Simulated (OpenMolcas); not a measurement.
# PH (SMILES [PH]): a chain of runs

Aim: a single-point energy (UHF/3-21G), then a single-point energy (CASSCF(4,4)/3-21G), then the energy (CASPT2(4,4)/3-21G), then the energy (SC-NEVPT2(4,4)/3-21G), then a single-point energy (MRCI(4,4)/3-21G) of PH. 

The calculation is run with OpenMolcas 26.06.

## Step 1: The molecule

PH has 2 atoms, charge 0, and is taken as a triplet. As SMILES, `[PH]`. The P1–H2 distance was set to 2.099 Å, away from the relaxed value.

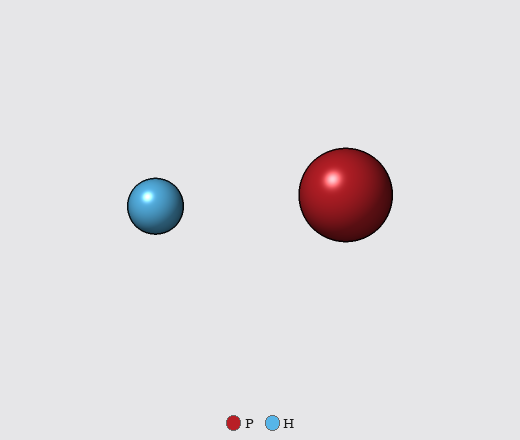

Viewed from a chosen angle; phosphorus red, hydrogen blue.

## Step 2: The energy at UHF/3-21G (run 1)

Contents of input.xyz:

```xyz
2

P      0.000000     0.000000    -0.699530
H      0.000000     0.000000     1.399070
```

Contents of step1.inp:

```
>>> EXPORT MOLCAS_PRINT=2

&gateway
 baslib = $CurrDir
 coord = input.xyz
 basis = 3-21G
 group = NoSym

&seward

&scf
 uhf
 spin = 3
 scramble = 0.25
 prorbitals = 1 1
```

The basis set 3-21G is read from a file made from the Basis Set Exchange's data (not shown).

Started as:

```bash
$ export MOLCAS_MEM=1860
$ pymolcas step1.inp > step1.log
```

The log of the run:

```text
--- Start Module: gateway ---
[...]
--- Stop Module: gateway /rc=_RC_ALL_IS_WELL_ ---
--- Start Module: seward ---
[...]
      Basis functions           15
--- Stop Module: seward /rc=_RC_ALL_IS_WELL_ ---
--- Start Module: scf ---
[...]
       Convergence after  28 Iterations
[...]
::    Total SCF energy                               -339.5106224065
[...]
      Total spin, S                                     1.1761431215
[...]
      Total electronic charge=   16.000000
      Total            charge=   -0.000000
[...]
      Dipole Moment (debye):
      Origin of the operator (angstrom)=    0.0000    0.0000   -0.6334
                   X= -8.8739E-06               Y= -1.0652E-06               Z=  7.3989E-02           Total=  7.3989E-02
      Quadrupole Moment (debye*angstrom):
[...]
--- Stop Module: scf /rc=_RC_ALL_IS_WELL_ ---
[...]
```

Wall time 2 s (1 thread of Arm Neoverse V1, shared host); peak memory 0.37 GiB.

## Step 3: The energy at CASSCF(4,4)/3-21G (run 2)

input.xyz is that of step 2.

Contents of step2.input:

```
&GATEWAY
BasLib=$CurrDir
Coord=input.xyz
Basis=3-21G
Group=NoSym
&SEWARD
&RASSCF
FileOrb=$CurrDir/step1.UnaOrb
Spin=3
Nactel=4 0 0
Inactive=6
Ras2=4
OrbListing=Nothing
OrbAppear=Compact
```

The basis set 3-21G is read from a file made from the Basis Set Exchange's data (not shown).

Started as:

```bash
$ export MOLCAS_MEM=1860
$ pymolcas step2.input > step2.log
```

The log of the run:

```text
--- Start Module: gateway ---
[...]
--- Stop Module: gateway /rc=_RC_ALL_IS_WELL_ ---
--- Start Module: seward ---
[...]
      Basis functions           15
--- Stop Module: seward /rc=_RC_ALL_IS_WELL_ ---
--- Start Module: rasscf ---
[...]
      Number of active orbitals                  4
[...]
      Spin quantum number                      1.0
[...]
      Active orbitals                            4
[...]
      Number of CSFs                            15
[...]
      Number of root(s) required                 1
[...]
      Convergence after  9 iterations
[...]
      printout of CI-coefficients larger than  0.05 for root  1
      energy=    -339.533190
      conf/sym  1111     Coeff  Weight
             1  2uu0  -0.93912 0.88195
             6  uduu   0.13539 0.01833
             9  uudu  -0.07817 0.00611
            10  uuud  -0.11054 0.01222
            15  0uu2   0.28529 0.08139
      Natural orbitals and occupation numbers for root  1
      sym 1:   1.800556   1.000000   1.000000   0.199444
      ************************************************************************************************************************
      *                                                    Final results                                                     *
[...]
::    RASSCF root number  1 Total energy:   -339.53318991
[...]
      Total electronic charge=   16.000000
      Total            charge=   -0.000000
[...]
      Dipole Moment (debye):
      Origin of the operator (angstrom)=    0.0000    0.0000   -0.6334
                   X=  3.4122E-08               Y=  4.7286E-09               Z= -1.6718E-02           Total=  1.6718E-02
      Quadrupole Moment (debye*angstrom):
[...]
--- Stop Module: rasscf /rc=_RC_ALL_IS_WELL_ ---
[...]
```

It took 1.7 s on 1 thread of Arm Neoverse V1, shared host; peak memory 0.37 GiB.

## Step 4: A single-point energy at CASPT2(4,4)/3-21G (run 3)

input.xyz is that of step 3.

Contents of step3.input:

```
&GATEWAY
  BasLib
  $CurrDir
  Coord
  input.xyz
  Basis
  3-21G
  Group
  NoSym

&SEWARD

&RASSCF
  FileOrb
  $CurrDir/step2.RasOrb
  Spin
  3
  Nactel
  4 0 0
  Inactive
  6
  Ras2
  4
  OrbListing
  Nothing
  OrbAppear
  Compact

&CASPT2
  Imaginary
  0.1
  Frozen
  5
```

The basis set 3-21G is read from a file made from the Basis Set Exchange's data (not shown).

Started as:

```bash
$ export MOLCAS_MEM=1860
$ pymolcas step3.input > step3.log
```

The log of the run:

```text
--- Start Module: gateway ---
[...]
--- Stop Module: gateway /rc=_RC_ALL_IS_WELL_ ---
[...]
      Basis functions           15
[...]
--- Start Module: rasscf ---
[...]
      Number of active orbitals                  4
[...]
      Spin quantum number                      1.0
[...]
      Active orbitals                            4
[...]
      Number of CSFs                            15
[...]
      Number of root(s) required                 1
[...]
      Convergence after  4 iterations
[...]
      printout of CI-coefficients larger than  0.05 for root  1
      energy=    -339.533190
      conf/sym  1111     Coeff  Weight
             1  2uu0  -0.93912 0.88195
             6  uduu   0.13539 0.01833
             9  uudu  -0.07816 0.00611
            10  uuud  -0.11054 0.01222
            15  0uu2   0.28529 0.08139
      Natural orbitals and occupation numbers for root  1
      sym 1:   1.800556   1.000000   1.000000   0.199444
      ************************************************************************************************************************
      *                                                    Final results                                                     *
[...]
::    RASSCF root number  1 Total energy:   -339.53318991
[...]
      Total electronic charge=   16.000000
      Total            charge=   -0.000000
[...]
      Dipole Moment (debye):
      Origin of the operator (angstrom)=    0.0000    0.0000   -0.6334
                   X=  7.2811E-09               Y=  1.0133E-09               Z= -1.6714E-02           Total=  1.6714E-02
      Quadrupole Moment (debye*angstrom):
[...]
--- Stop Module: rasscf /rc=_RC_ALL_IS_WELL_ ---
--- Start Module: caspt2 ---
[...]
 ###    WARNING: User changed nr of frozen orbitals.                         ###
 ###############################################################################
[...]
      E2 (Variational):          -0.0169320904
      Total energy:            -339.5501220047
[...]
      Reference weight:           0.99134
[...]
::    CASPT2 Root  1     Total energy:   -339.55012200
[...]
--- Stop Module: caspt2 /rc=_RC_ALL_IS_WELL_ ---
[...]
```

It took 1.7 s on 1 thread of Arm Neoverse V1, shared host; peak memory 0.37 GiB.

## Step 5: The energy at SC-NEVPT2(4,4)/3-21G (run 4)

input.xyz is that of step 4.

Contents of step4.inp:

```
* HP NEVPT2

&gateway
 baslib=$CurrDir
 coord=input.xyz
 basis=3-21G
 group=NoSym

&seward

&rasscf
 fileorb=$CurrDir/step2.RasOrb
 spin=3
 nactel=4 0 0
 inactive=6
 ras2=4
 orblisting=Nothing
 orbappear=Compact

&caspt2
 sc-nevpt2
 frozen=5
```

The basis set 3-21G is read from a file made from the Basis Set Exchange's data (not shown).

Started as:

```bash
$ export MOLCAS_MEM=1860
$ pymolcas step4.inp > step4.log
```

The log of the run:

```text
--- Start Module: gateway ---
[...]
--- Stop Module: gateway /rc=_RC_ALL_IS_WELL_ ---
[...]
      Basis functions           15
[...]
--- Start Module: rasscf ---
[...]
      Number of active orbitals                  4
[...]
      Spin quantum number                      1.0
[...]
      Active orbitals                            4
[...]
      Number of CSFs                            15
[...]
      Number of root(s) required                 1
[...]
      Convergence after  4 iterations
[...]
      printout of CI-coefficients larger than  0.05 for root  1
      energy=    -339.533190
      conf/sym  1111     Coeff  Weight
             1  2uu0  -0.93912 0.88195
             6  uduu   0.13539 0.01833
             9  uudu  -0.07816 0.00611
            10  uuud  -0.11054 0.01222
            15  0uu2   0.28529 0.08139
      Natural orbitals and occupation numbers for root  1
      sym 1:   1.800556   1.000000   1.000000   0.199444
      ************************************************************************************************************************
      *                                                    Final results                                                     *
[...]
::    RASSCF root number  1 Total energy:   -339.53318991
[...]
      Total electronic charge=   16.000000
      Total            charge=   -0.000000
[...]
      Dipole Moment (debye):
      Origin of the operator (angstrom)=    0.0000    0.0000   -0.6334
                   X=  7.2811E-09               Y=  1.0133E-09               Z= -1.6714E-02           Total=  1.6714E-02
      Quadrupole Moment (debye*angstrom):
[...]
--- Stop Module: rasscf /rc=_RC_ALL_IS_WELL_ ---
--- Start Module: caspt2 ---
[...]
 ###    WARNING: User changed nr of frozen orbitals.                         ###
 ###############################################################################
[...]
      E2 (Variational):          -0.0158286028
[...]
      E2 (Variational):          -0.0157997006
      Total energy:            -339.5489896149
[...]
      Reference weight:           0.99252
[...]
::    SC-NEVPT2 Root  1     Total energy:   -339.54898961
[...]
--- Stop Module: caspt2 /rc=_RC_ALL_IS_WELL_ ---
[...]
```

It took 1.7 s on 1 thread of Arm Neoverse V1, shared host; peak memory 0.37 GiB.

## Step 6: A single-point energy at MRCI(4,4)/3-21G (run 5)

input.xyz is that of step 5.

Contents of step5.inp:

```
&GATEWAY
BasLib
$CurrDir
Coord
input.xyz
Basis
3-21G
Group
NoSym
&SEWARD
&RASSCF
FileOrb
$CurrDir/step2.RasOrb
Spin
3
Nactel
4 0 0
Inactive
6
Ras2
4
OrbListing
Nothing
OrbAppear
Compact
&MOTRA
LumOrb
Frozen
5
&GUGA
Electrons
6
Spin
3
Inactive
1
Active
4
CIAll
1
&MRCI
SDCI
```

The basis set 3-21G is read from a file made from the Basis Set Exchange's data (not shown).

Started as:

```bash
$ export MOLCAS_MEM=1860
$ pymolcas step5.inp > step5.log
```

The log of the run:

```text
--- Start Module: gateway ---
[...]
--- Stop Module: gateway /rc=_RC_ALL_IS_WELL_ ---
[...]
      Basis functions           15
[...]
      Number of active orbitals                  4
[...]
      Spin quantum number                      1.0
[...]
      Active orbitals                            4
[...]
      Number of CSFs                            15
[...]
      Number of root(s) required                 1
[...]
      Convergence after  4 iterations
[...]
      printout of CI-coefficients larger than  0.05 for root  1
      energy=    -339.533190
      conf/sym  1111     Coeff  Weight
             1  2uu0  -0.93912 0.88195
             6  uduu   0.13539 0.01833
             9  uudu  -0.07816 0.00611
            10  uuud  -0.11054 0.01222
            15  0uu2   0.28529 0.08139
      Natural orbitals and occupation numbers for root  1
      sym 1:   1.800556   1.000000   1.000000   0.199444
      ************************************************************************************************************************
      *                                                    Final results                                                     *
[...]
::    RASSCF root number  1 Total energy:   -339.53318991
[...]
      Dipole Moment (debye):
      Origin of the operator (angstrom)=    0.0000    0.0000   -0.6334
                   X=  7.2811E-09               Y=  1.0133E-09               Z= -1.6714E-02           Total=  1.6714E-02
      Quadrupole Moment (debye*angstrom):
[...]
      *** WARNING: Default frozen orbitals is overwritten by user input.
      *** Default values:   5
[...]
--- Start Module: guga ---
[...]
--- Stop Module: guga /rc=_RC_ALL_IS_WELL_ ---
--- Start Module: mrci ---
[...]
       (But an ACPF correction will be computed)
       USE THE DEFAULT ACPF G-VALUE GFAC=  0.33333333333333331
[...]
                      CI ENERGY:  -339.55489679
[...]
                ACPF CORRECTION:    -0.00021032
[...]
      Total electronic charge=   16.000000
      Total            charge=   -0.000000
[...]
     ACPF CORRECTION:     -0.00021032
[...]
  CI State   1     Total energy:   -339.55489679     QDav:     -0.00031702     QACPF:     -0.00021032
[...]
--- Stop Module: mrci /rc=_RC_ALL_IS_WELL_ ---
[...]
```

It took 1.8 s on 1 thread of Arm Neoverse V1, shared host; peak memory 0.37 GiB.

## Step 7: Outcome

| quantity | value |
| --- | --- |
| run 1, UHF/3-21G: total energy | -339.51062 Eh |
| run 1, UHF/3-21G: dipole moment | 0.07 D |
| run 1, UHF/3-21G: HOMO energy (highest over α and β) | -10.71 eV |
| run 1, UHF/3-21G: LUMO energy (lowest over α and β) | 1.51 eV |
| run 1, UHF/3-21G: ⟨S²⟩ | 2.559 |
| run 2, CASSCF(4,4)/3-21G: total energy | -339.53319 Eh |
| run 2, CASSCF(4,4)/3-21G: dipole moment (CASSCF density) | 0.02 D |
| run 3, CASPT2(4,4)/3-21G: total energy | -339.55012 Eh |
| run 3, CASPT2(4,4)/3-21G: dipole moment (CASSCF density) | 0.02 D |
| run 4, SC-NEVPT2(4,4)/3-21G: total energy | -339.54899 Eh |
| run 4, SC-NEVPT2(4,4)/3-21G: dipole moment (CASSCF density) | 0.02 D |
| run 5, MRCI(4,4)/3-21G: total energy | -339.55490 Eh |
| run 5, MRCI(4,4)/3-21G: dipole moment (CASSCF density) | 0.02 D |

In words: ⟨S²⟩ (run 1, UHF/3-21G) is 2.56 where a pure triplet has 2.00: the reference is spin-contaminated.
